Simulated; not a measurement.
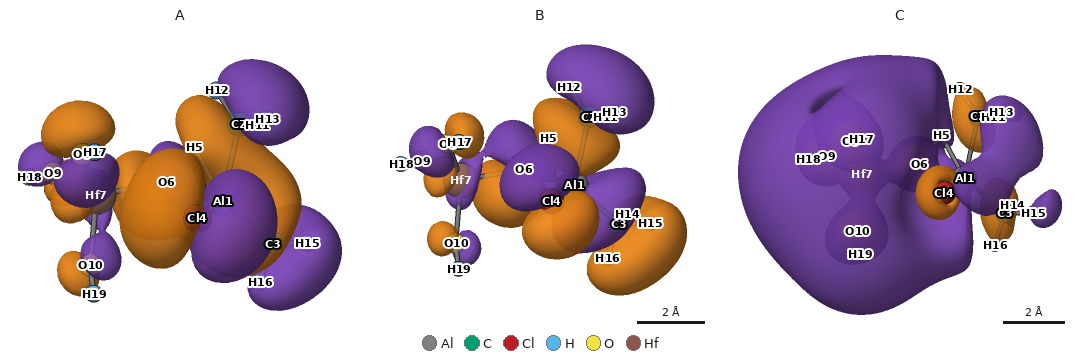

*C$_{2}$H$_{10}$AlClHfO$_{4}$. Three frontier orbitals at ±0.03 Å⁻³ᐟ² (orange and purple are the two phases), in no order.*

A transition-state structure; geometry: PBE0-D4/def2-TZVP; core potentials replace the inner electrons of Hf.

These are results of an electronic-structure code, RKS PBE0-D4/def2-TZVPP, not measurements.

```yaml
atoms:
  - { symbol: Al, position_ang: [0.2698, -1.0219, 0.5766] }
  - { symbol: C, position_ang: [2.3092, -0.5686, 0.2778] }
  - { symbol: C, position_ang: [-0.1675, -2.8977, 0.3696] }
  - { symbol: Cl, position_ang: [-0.4756, -0.0269, 2.3367] }
  - { symbol: H, position_ang: [1.2048, 0.0449, -0.4730] }
  - { symbol: O, position_ang: [0.0419, 0.1848, -0.7608] }
  - { symbol: Hf, position_ang: [-1.1148, 1.8263, -0.7349] }
  - { symbol: O, position_ang: [-0.3151, 3.0975, 0.4898] }
  - { symbol: O, position_ang: [-1.0934, 2.6261, -2.4888] }
  - { symbol: O, position_ang: [-2.8835, 1.2553, -0.2336] }
  - { symbol: H, position_ang: [2.5081, -0.6908, 1.3510] }
  - { symbol: H, position_ang: [2.8517, 0.3472, 0.0183] }
  - { symbol: H, position_ang: [2.7758, -1.3969, -0.2584] }
  - { symbol: H, position_ang: [0.2013, -3.2975, -0.5789] }
  - { symbol: H, position_ang: [0.2605, -3.5006, 1.1757] }
  - { symbol: H, position_ang: [-1.2507, -3.0488, 0.3968] }
  - { symbol: H, position_ang: [-0.1239, 3.1220, 1.4258] }
  - { symbol: H, position_ang: [-1.4653, 2.9173, -3.3151] }
  - { symbol: H, position_ang: [-3.5335, 1.0284, 0.4249] }
```

Question: Which picture is the HOMO−1, the HOMO and the LUMO?

Answer: A is the HOMO−1 (−8.48 eV). Its weight (Hirshfeld) is mainly on Cl4 (about 35 %), C3 (about 15 %), C2 (about 10 %), Al1 (about 10 %) and O6 (about 10 %). B is the HOMO (−7.72 eV). It lies mainly on C2 (about 25 %), C3 (about 20 %), O6 (about 15 %), Al1 (about 10 %) and Cl4 (about 10 %). C is the LUMO (−0.24 eV). It lies mainly on Hf7 (about 45 %), H19 (about 5 %), Al1 (about 5 %) and H18 (about 5 %).

Question: What is the HOMO–LUMO gap?

Answer: 7.48 eV between the orbital energies.

Time and hardware: the PBE0-D4/def2-TZVPP run behind this (19 atoms in its input) took 2.3 s of wall time on one NVIDIA H100 GPU, with 4 threads of AMD EPYC 7R13. Command: `dft run in.yaml --threads 4 --pin off --events-out ev --progress --plain --max-ram 63488MiB --backend cuda --devices 0, --max-vram 37GiB`. The host and GPU were shared with other jobs. The program was a development build.
